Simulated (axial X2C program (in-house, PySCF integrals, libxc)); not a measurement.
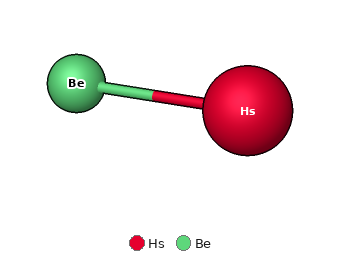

**Figure 1.** The molecule at the reference distance of 2.145 Å.

## HsBe⁺: relativistic diatomic calculation

- system: HsBe⁺. The reference is closed-shell HsBe; the roots are the vertical energies to take an electron from it, which leaves states of HsBe⁺. The distance is the PBE0 minimum at charge 0.
- method: EOM-IP-CCSD, two-component X2C with atomic mean-field Coulomb and Gaunt terms, Hs dyall-cv3z, Be dyall-cv3z (cores contracted) (axial X2C program (in-house, PySCF integrals, libxc))

The program's output:
```
two-component X2C + atomic mean field  HF
basis functions 275  fitting functions 1190  grid points 5080
iter        total energy     max residual
   1     -42777.306940269     2.16e+00
   2     -42777.357937130     1.83e-02
   3     -42777.360712374     3.90e-03
   4     -42777.361920023     3.28e-03
   5     -42777.362452472     2.44e-03
   6     -42777.363392701     1.48e-03
   7     -42777.363831151     1.16e-03
   8     -42777.364167218     7.48e-04
   9     -42777.364364636     3.04e-04
  10     -42777.364397064     9.24e-05
  11     -42777.364399859     6.69e-05
  12     -42777.364400381     4.50e-05
  13     -42777.364400770     2.95e-05
  14     -42777.364401060     1.24e-05
  15     -42777.364401091     4.72e-06
  16     -42777.364401095     2.23e-06
  17     -42777.364401096     1.31e-06
converged
one-electron -57795.26621094  Coulomb 15623.41829462  exact exchange -657.51310901  xc functional 0.00000000  nuclear repulsion 106.57555017  atomic mean-field constant -54.57892594
correlated 10  virtual 310  natural virtual 94  E(MP2) -0.299659051  MP2 remainder -0.013638278
iter   CCSD correlation   residual
   1     -0.275514550   2.23e-01
   2     -0.288765676   1.31e-01
   3     -0.297917682   8.05e-02
   4     -0.299764517   4.63e-02
   5     -0.301886790   3.06e-02
   6     -0.302804062   1.65e-02
   7     -0.302956254   9.46e-03
   8     -0.303197774   5.68e-03
   9     -0.303105142   3.58e-03
  10     -0.303187283   2.11e-03
  11     -0.303139809   1.33e-03
  12     -0.303157026   8.07e-04
  13     -0.303160723   4.27e-04
  14     -0.303159923   2.52e-04
  15     -0.303161789   1.36e-04
  16     -0.303161601   7.68e-05
  17     -0.303161206   4.45e-05
  18     -0.303160979   2.60e-05
  19     -0.303160539   1.49e-05
  20     -0.303160597   9.65e-06
  21     -0.303160514   6.26e-06
  22     -0.303160518   3.97e-06
(T) -0.02450935820311011  T1 0.1303  D1 0.2789  max T2 0.172
EOM-IP-CCSD roots
2*Omega      energy/Eh   energy/eV  one-particle weight
    1       0.28430280      7.7363      0.921
    1       0.33752761      9.1846      0.813
    1       0.38848506     10.5712      0.016
    1       0.39055960     10.6277      0.068
    3       0.27926518      7.5992      0.895
    3       0.33911083      9.2277      0.872
    3       0.38035342     10.3499      0.002
    5       0.38455549     10.4643      0.000
```

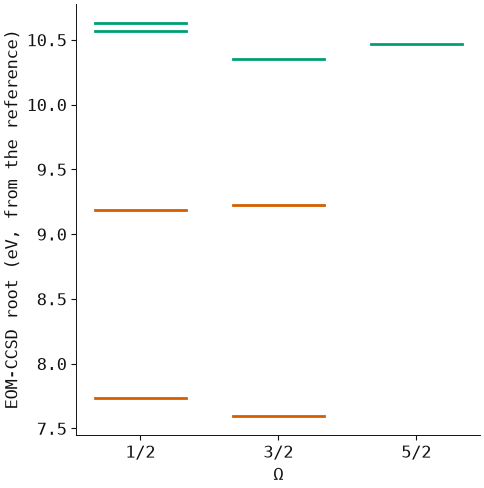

**Figure 2.** EOM-CCSD roots by Ω at 2.15 Å; roots whose one-particle weight is under 0.8 have the second colour. The lowest has Ω = 3/2 and lies at 7.599 eV, with one-particle weight 0.89. 4 of the 8 roots are less well described at this level.

The input:
```
{"zs": [108, 4], "q": 1, "bas": ["dyall-cv3z", "dyall-cv3z"], "r0": 2.36, "eom": "ip", "rq": 0, "thr": -2.0, "nmax": 95, "grid": [1, 0.96, 1.045, 0.92, 1.09, 1.15]}
```

The line is the task of a batch: nuclear charges, charge, bases, a first guess of the distance and further settings. This report covers the levels named above. The log is that of the reference distance 2.145 Å.

Launched within a batch (the task file carries these settings):
```bash
python <driver script> task.json out
```

Results in brief:

- outcome: converged
- HF energy of the reference HsBe: −42777.36440 hartree
- MP2 energy of the reference HsBe: −42777.66406 hartree
- CCSD energy of the reference HsBe (with the MP2 share of the virtual spinors left out of the coupled-cluster step): −42777.68120 hartree
- CCSD(T) energy of the reference HsBe: −42777.70571 hartree
- T1 diagnostic (spinor form; for a closed shell √2 times the usual value): 0.130
- hardware: 1 thread of Intel Xeon (Granite Rapids), 120 GiB of memory available, shared host
- wall time: 7.5 s
- peak memory: 0.71 GiB
